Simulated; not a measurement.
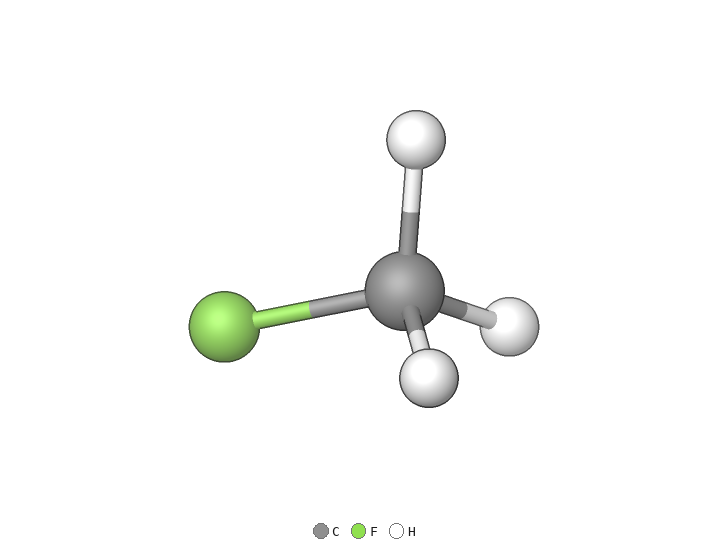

The geometry was computed by an optimisation with PBE0-D4/def2-TZVP. No frequency run is at hand to confirm it as a minimum. Level of theory: RKS PBE0-D4/def2-TZVP.

Q: Estimate the dipole moment.

A: 1.79 D.

The PBE0-D4/def2-TZVP relaxation behind this (5 atoms in its input) took 19 s on one NVIDIA H100 GPU, with 4 threads (processor not recorded). The GPU was shared, so the time is rough. The program was a development build.
